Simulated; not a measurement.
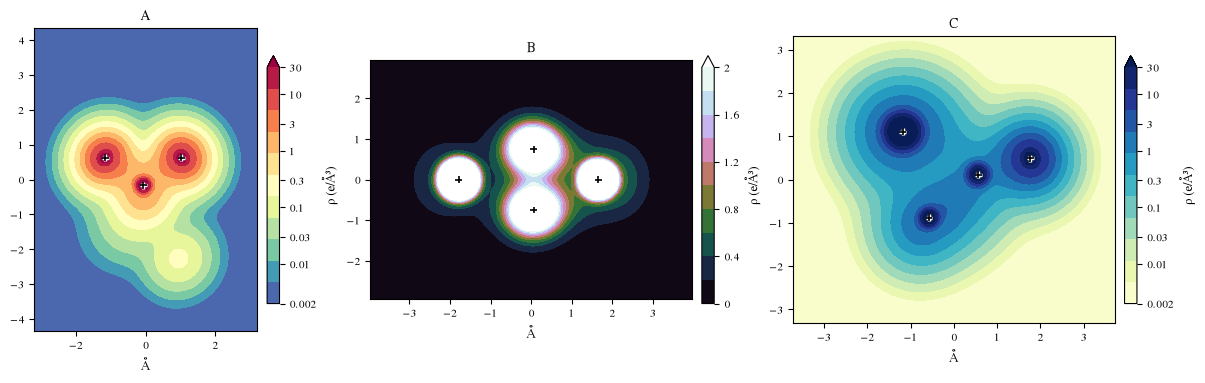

The total electron density of 3 systems, each on a plane through atoms (crosses mark nuclei in the plane).

Level of theory: isolated molecule in a Gaussian basis; Kohn-Sham density functional theory, functional PBE0.

System 1: AlN$_{2}$Si (doublet), the molecular plane. Geometry: r2SCAN-D4/def2-SVP.

```yaml
atoms:
  - { symbol: Al, position_ang: [1.4403, -0.4445, 0.5510] }
  - { symbol: N, position_ang: [-0.1251, 0.2185, -0.4894] }
  - { symbol: N, position_ang: [-0.3493, 0.3154, 0.9894] }
  - { symbol: Si, position_ang: [-1.6816, 0.8795, -0.0091] }
```

System 2: CHF$_{3}$S (SMILES FSC(F)F), the plane of atoms F3, C1 and F4. Geometry: B3LYP-D3(BJ)/def2-SVP.

```yaml
atoms:
  - { symbol: C, position_ang: [-0.8114, 1.0367, 0.6689] }
  - { symbol: F, position_ang: [-0.9955, -1.1107, -0.7350] }
  - { symbol: F, position_ang: [-2.0155, 1.5684, 0.3982] }
  - { symbol: F, position_ang: [-0.3755, 1.5355, 1.8437] }
  - { symbol: S, position_ang: [-0.8750, -0.7767, 0.8771] }
  - { symbol: H, position_ang: [-0.1168, 1.2851, -0.1523] }
```

System 3: CH$_{2}$BBrF (charge +1), the plane of atoms C1, B2 and F4. Geometry: PBE0-D3(BJ)/def2-SVP.

```yaml
atoms:
  - { symbol: C, position_ang: [-1.6348, -0.1015, -0.4905] }
  - { symbol: B, position_ang: [-1.5507, 1.0833, -1.4177] }
  - { symbol: Br, position_ang: [0.2664, 0.7216, -0.6544] }
  - { symbol: F, position_ang: [-1.9903, 1.9468, -2.2241] }
  - { symbol: H, position_ang: [-1.9763, 0.0106, 0.5483] }
  - { symbol: H, position_ang: [-1.6052, -1.1305, -0.8760] }
```

### Match each panel to its system.

Panel A is system 2, CHF$_{3}$S: the plane holds C and F. C–F (1.34 Å): the density is about 2.3 e/Å³ at the midpoint. Panel B is system 1, AlN$_{2}$Si: the plane holds Al, N and Si. N–N (1.50 Å): ρ at the midpoint is about 1.8 e/Å³. Panel C is system 3, CH$_{2}$BBrF: the plane holds C, B, Br and F. B–F (1.26 Å): ρ is about 2.6 e/Å³ halfway.

Run times: 3 timed runs behind this (inputs of 4 to 6 atoms) needed 18 to 26 s of wall time each, on one thread of AMD EPYC (Zen 3). Launch command: `dft run input.yaml --threads 1 --pin off --max-ram 2610MiB --events-out events.jsonl --progress --plain --runs-dir runs`. The hosts were shared, so the times are rough. The program was a development build.
